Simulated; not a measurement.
**SiN2H4F: geometry relaxation (part 1 of 2)**

The run: geometry relaxation of SiN2H4F, multiplicity 2. Method and program: HF/3-21G, UHF.

The geometry comes from this level: PBE0-D4/def2-TZVP. Figures and captions count atoms from 1; the log counts them from 0 in places.

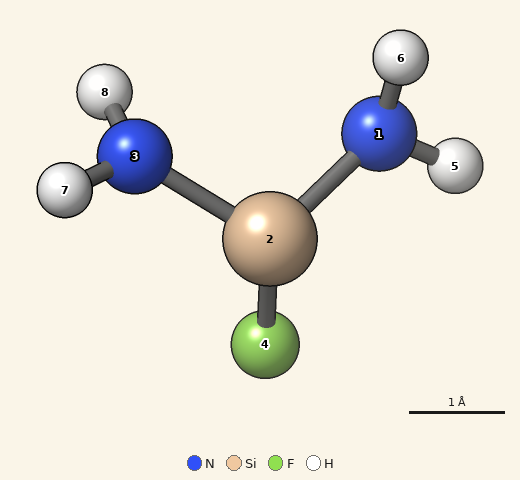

**Figure 1.** The input geometry (ball-and-stick view, seen at a tilt; atoms are numbered from 1 in the order of the input).

Input file
```yaml
crystal:
  periodic: [false, false, false]
  atoms:
    - {symbol: N, position_ang: [-0.814900, 1.031500, -0.359900]}
    - {symbol: Si, position_ang: [0.517200, -0.020700, -0.581300]}
    - {symbol: "N", position_ang: [0.780300, -0.793300, 0.910700]}
    - {symbol: F, position_ang: [0.045300, -0.971200, -1.794000]}
    - {symbol: H, position_ang: [-1.331700, 1.348900, -1.165000]}
    - {symbol: H, position_ang: [-0.763800, 1.744700, 0.350200]}
    - {symbol: H, position_ang: [1.648600, -1.254800, 1.120500]}
    - {symbol: H, position_ang: [0.011100, -1.142300, 1.463200]}
basis:
  gaussian:
    orbitals: 3-21G.json
magnetization:
  spin_polarized: true
  initial_magnetization: 1
hamiltonian:
  xc: hf
relax:
  f_tol: 0.002
output:
  orbitals: {seedname: orbitals}
```

Run on 1 thread of Arm Neoverse V1, 112 GiB of memory available, shared host.

Launched with:
```bash
dft run molecule.yaml --threads 1 --pin off --max-ram 3480MiB --events-out events.jsonl --progress --plain --runs-dir runs
```

Log
```
The last accepted step is kept in runs//last_step.txt (removed where the run ends without a failure and the disk answers)
Functional definition: HF
  name "HF"
  exchange = exact_x
  correlation = 0
621 factors; integrals over basis functions are off by at most 3.0e-4 eV
mean field evaluation 1: about -13521.3093 eV, gradient 2.7e1 eV
mean field evaluation 2: about -13521.3128 eV, gradient 2.7e1 eV
mean field evaluation 4: about -13524.1624 eV, gradient 1.7e0 eV
mean field evaluation 8: about -13524.2038 eV, gradient 3.6e-4 eV
mean field -13524.20401778 eV, -497.0053306189 hartree, gradient 1.7e-5 eV, S^2 0.753827; 0 other end points of the search recorded, 0 dependent functions left out
the calculation of the forces begins
reference -13524.20401778 eV, -497.0053306189 hartree; 21, 20 occupied and 27, 28 virtual orbitals, 621 factors
relax step   1: F+E_penalty+E_count = -13524.20401778 eV  Δ(F+E_penalty+E_count) = +0.000e0 eV  max|allowed force component| = 1.366e0 eV/Å  Δτ_max = 0.0000 Å  (35 SCF iters, accepted)
these checks for a lower state are left out or cut short: starts, cluster_reference, orbital_swaps, neighbouring_geometries, increment
621 factors; integrals over basis functions are off by at most 3.0e-4 eV
mean field evaluation 16: about -13524.3108 eV, gradient 1.4e-5 eV
mean field -13524.31079737 eV, -497.0092546961 hartree, gradient 4.2e-5 eV, S^2 0.754050; 0 other end points of the search recorded, 0 dependent functions left out
[... from here on the field's lines of each further geometry are left out, up to the last ...]
relax step   2: F+E_penalty+E_count = -13524.31079737 eV  Δ(F+E_penalty+E_count) = -1.068e-1 eV  max|allowed force component| = 6.498e-1 eV/Å  Δτ_max = 0.0630 Å  (34 SCF iters, accepted)
relax step   3: F+E_penalty+E_count = -13524.29021436 eV  Δ(F+E_penalty+E_count) = +2.058e-2 eV  max|allowed force component| = 8.086e-1 eV/Å  Δτ_max = 0.0955 Å  (35 SCF iters, rejected (line search))
relax step   4: F+E_penalty+E_count = -13524.33902625 eV  Δ(F+E_penalty+E_count) = -2.823e-2 eV  max|allowed force component| = 1.034e-1 eV/Å  Δτ_max = 0.0465 Å  (25 SCF iters, accepted)
relax step   5: F+E_penalty+E_count = -13524.34334137 eV  Δ(F+E_penalty+E_count) = -4.315e-3 eV  max|allowed force component| = 8.765e-2 eV/Å  Δτ_max = 0.0354 Å  (26 SCF iters, accepted)
relax step   6: F+E_penalty+E_count = -13524.34374701 eV  Δ(F+E_penalty+E_count) = -4.056e-4 eV  max|allowed force component| = 8.790e-2 eV/Å  Δτ_max = 0.0359 Å  (26 SCF iters, accepted)
relax step   7: F+E_penalty+E_count = -13524.34415752 eV  Δ(F+E_penalty+E_count) = -4.105e-4 eV  max|allowed force component| = 2.580e-2 eV/Å  Δτ_max = 0.0071 Å  (29 SCF iters, accepted)
relax step   8: F+E_penalty+E_count = -13524.34423695 eV  Δ(F+E_penalty+E_count) = -7.943e-5 eV  max|allowed force component| = 7.831e-3 eV/Å  Δτ_max = 0.0061 Å  (29 SCF iters, accepted)
relax step   9: F+E_penalty+E_count = -13524.34436473 eV  Δ(F+E_penalty+E_count) = -1.278e-4 eV  max|allowed force component| = 1.937e-2 eV/Å  Δτ_max = 0.0214 Å  (27 SCF iters, accepted)
relax step  10: F+E_penalty+E_count = -13524.34404492 eV  Δ(F+E_penalty+E_count) = +3.198e-4 eV  max|allowed force component| = 6.955e-2 eV/Å  Δτ_max = 0.0070 Å  (29 SCF iters, rejected (line search))
relax step  11: F+E_penalty+E_count = -13524.34441073 eV  Δ(F+E_penalty+E_count) = -4.600e-5 eV  max|allowed force component| = 7.596e-3 eV/Å  Δτ_max = 0.0034 Å  (30 SCF iters, accepted)
relax step  12: F+E_penalty+E_count = -13524.34446511 eV  Δ(F+E_penalty+E_count) = -5.438e-5 eV  max|allowed force component| = 1.270e-2 eV/Å  Δτ_max = 0.0131 Å  (27 SCF iters, accepted)
relax step  13: F+E_penalty+E_count = -13524.34456183 eV  Δ(F+E_penalty+E_count) = -9.672e-5 eV  max|allowed force component| = 9.606e-3 eV/Å  Δτ_max = 0.0276 Å  (26 SCF iters, accepted)
relax step  14: F+E_penalty+E_count = -13524.34457810 eV  Δ(F+E_penalty+E_count) = -1.627e-5 eV  max|allowed force component| = 1.194e-2 eV/Å  Δτ_max = 0.0122 Å  (28 SCF iters, accepted)
relax step  15: F+E_penalty+E_count = -13524.34459374 eV  Δ(F+E_penalty+E_count) = -1.564e-5 eV  max|allowed force component| = 5.067e-3 eV/Å  Δτ_max = 0.0017 Å  (29 SCF iters, accepted)
relax step  16: F+E_penalty+E_count = -13524.34459603 eV  Δ(F+E_penalty+E_count) = -2.287e-6 eV  max|allowed force component| = 2.148e-3 eV/Å  Δτ_max = 0.0019 Å  (29 SCF iters, accepted)
the calculation of the forces begins
reference -13524.34459659 eV, -497.0104967946 hartree; 21, 20 occupied and 27, 28 virtual orbitals, 621 factors
relax step  17: F+E_penalty+E_count = -13524.34459659 eV  Δ(F+E_penalty+E_count) = -5.633e-7 eV  max|allowed force component| = 1.071e-3 eV/Å  Δτ_max = 0.0007 Å  (20 SCF iters, accepted)
621 factors; integrals over basis functions are off by at most 3.0e-4 eV
mean field evaluation 96: about -13521.4204 eV, gradient 2.7e1 eV
```

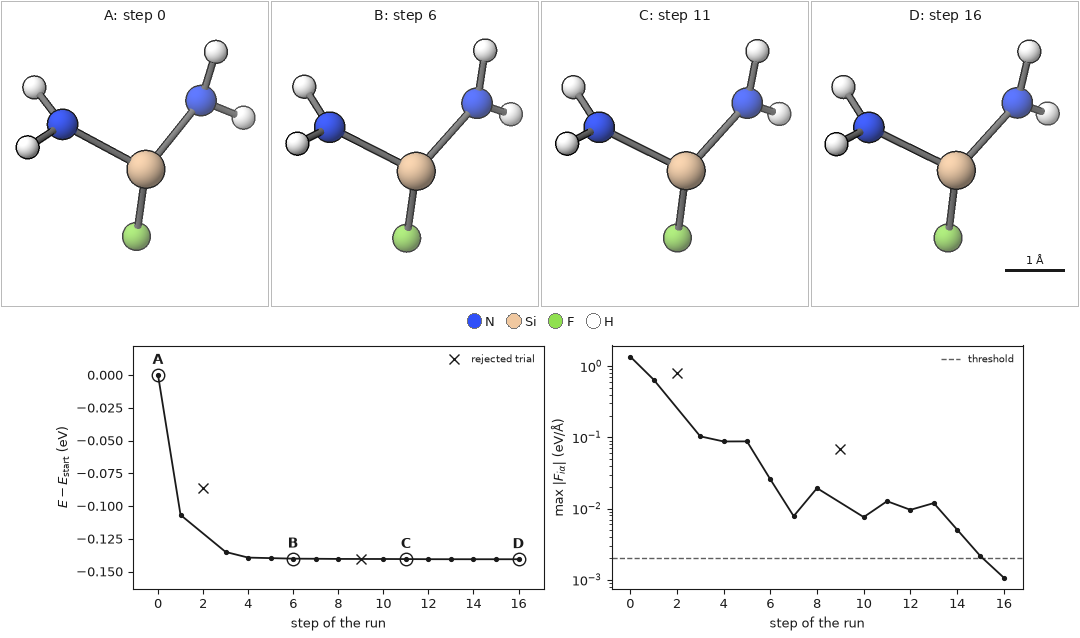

**Figure 2.** Frames of the relaxation (ball-and-stick view, seen at a tilt) above the curves, on which the letters mark them (the first geometry is step 0 here and step 1 in the log).

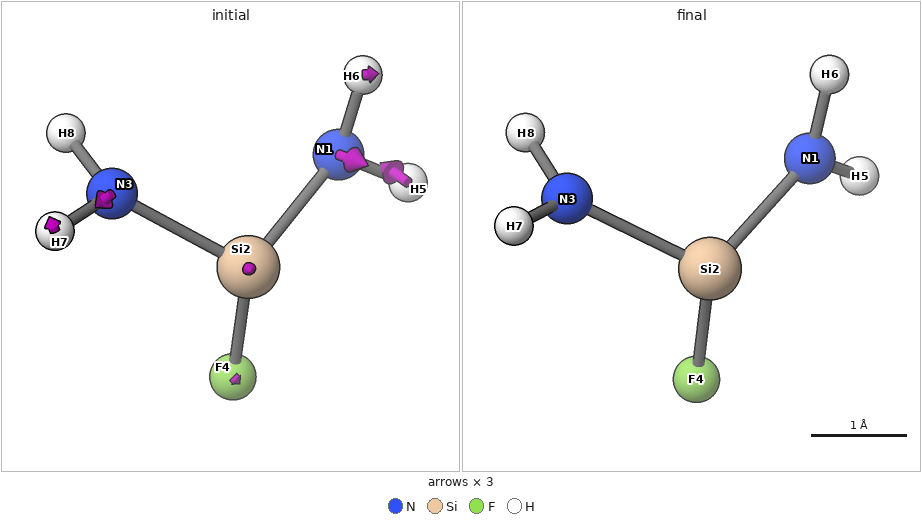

**Figure 3.** Before (left) and after (right) the relaxation, at one scale (ball-and-stick view, seen at a tilt). The pink arrows give the displacements, magnified 3 times. The largest move after the best rigid fit is that of H5, 0.17 Å. By element the largest moves are H 0.17 Å, N 0.15 Å, Si 0.04 Å, F 0.04 Å. Among the contacts that change: Si2–F4 1.611 → 1.638 Å, Si2–N3 1.701 → 1.724 Å, N1–Si2 1.712 → 1.730 Å, N1–H5 1.008 → 1.001 Å. Among the angles that change: Si2–N1–H5 119.3° → 123.3°, N1–Si2–N3 106.6° → 110.0°, N3–Si2–F4 115.9° → 113.0°. Over 16 geometry steps the energy falls by 0.141 eV. Largest force component: 1.4 eV/Å at the start, 0.0011 eV/Å at the end. The line search rejected the trial steps at points 2, 9 (counted from 0) and went back. (Atoms are counted from 1 in the order of the input.)

```
mean field -13524.34459659 eV, -497.0104967946 hartree, gradient 1.4e-5 eV, S^2 0.753912; 1 other end points of the search recorded, 0 dependent functions left out
the calculation of the forces begins
reference -13524.34459659 eV, -497.0104967946 hartree; 21, 20 occupied and 27, 28 virtual orbitals, 621 factors
Total energy: -13524.34459659 eV, -497.0104967946 hartree
Atom 0 at    -0.726441     1.137449    -0.415377 Å, force     0.000844    -0.001071     0.000211 eV/Å
Atom 1 at     0.555499    -0.011623    -0.587541 Å, force    -0.000941     0.000505     0.000134 eV/Å
Atom 2 at     0.766180    -0.884095     0.884077 Å, force     0.000840    -0.000496    -0.000449 eV/Å
Atom 3 at     0.055101    -0.958154    -1.827174 Å, force     0.000170     0.000085     0.000165 eV/Å
Atom 4 at    -1.451332     1.256828    -1.094697 Å, force    -0.000622     0.000098    -0.000841 eV/Å
Atom 5 at    -0.758062     1.802854     0.329960 Å, force     0.000277     0.000497     0.000541 eV/Å
Atom 6 at     1.648923    -1.243938     1.182415 Å, force    -0.000156     0.000185     0.000125 eV/Å
Atom 7 at     0.002233    -1.156522     1.472736 Å, force    -0.000412     0.000196     0.000113 eV/Å
Dipole moment:     0.047250     0.289058     0.470888 e Å
```

Trajectory as extended XYZ (Å, eV, eV/Å), 17 frames, from step=1 to step=17
```
8
Properties=species:S:1:pos:R:3:forces:R:3 step=1 energy=-13524.20402
N    -0.8149    1.0315   -0.3599   -0.3149   1.3660  -0.2635
Si    0.5172   -0.0207   -0.5813    0.7506   0.5338   0.0392
N     0.7803   -0.7933    0.9107    0.1685  -1.1141   0.6142
F     0.0453   -0.9712   -1.7940   -0.2364  -0.7671  -0.7641
H    -1.3317    1.3489   -1.1650   -0.1736  -0.1782   0.2917
H    -0.7638    1.7447    0.3502   -0.2280  -0.2915  -0.0080
H     1.6486   -1.2548    1.1205   -0.1871   0.2335   0.1175
H     0.0111   -1.1423    1.4632    0.2209   0.2177  -0.0270
8
Properties=species:S:1:pos:R:3:forces:R:3 step=2 energy=-13524.31080
N    -0.7793    1.0753   -0.3878   -0.0762   0.6498  -0.1320
Si    0.5319   -0.0340   -0.6025    0.2127   0.4375   0.1912
N     0.7789   -0.8419    0.8911   -0.0311  -0.4980   0.3698
F     0.0497   -0.9837   -1.8291   -0.1511  -0.3711  -0.3282
H    -1.3711    1.3580   -1.1541    0.0860  -0.1723   0.3195
H    -0.7893    1.7331    0.3769   -0.0718  -0.3199  -0.2167
H     1.6564   -1.2515    1.1574   -0.2069   0.1577  -0.0402
H     0.0150   -1.1125    1.4925    0.2385   0.1162  -0.1635
8
Properties=species:S:1:pos:R:3:forces:R:3 step=3 energy=-13524.29021 accepted=F
N    -0.7370    1.1154   -0.3971    0.5718  -0.1296  -0.2277
Si    0.5881    0.0191   -0.6039   -0.8086  -0.6659  -0.0475
N     0.7695   -0.8482    0.8720    0.4314   0.3456  -0.2186
F     0.0218   -1.0116   -1.7564    0.2894   0.3183  -0.1380
H    -1.3971    1.2945   -1.1188   -0.2906   0.1192  -0.1217
H    -0.7763    1.7359    0.3759   -0.1646   0.2890   0.2738
H     1.6413   -1.2235    1.1659    0.1485  -0.1621   0.2403
H    -0.0181   -1.1388    1.4069   -0.1773  -0.1144   0.2393
```

Cost: the run behind this (8 atoms in its input) took 17 s of wall time on one thread of Arm Neoverse V1. The machine was shared, and the program was a development build.
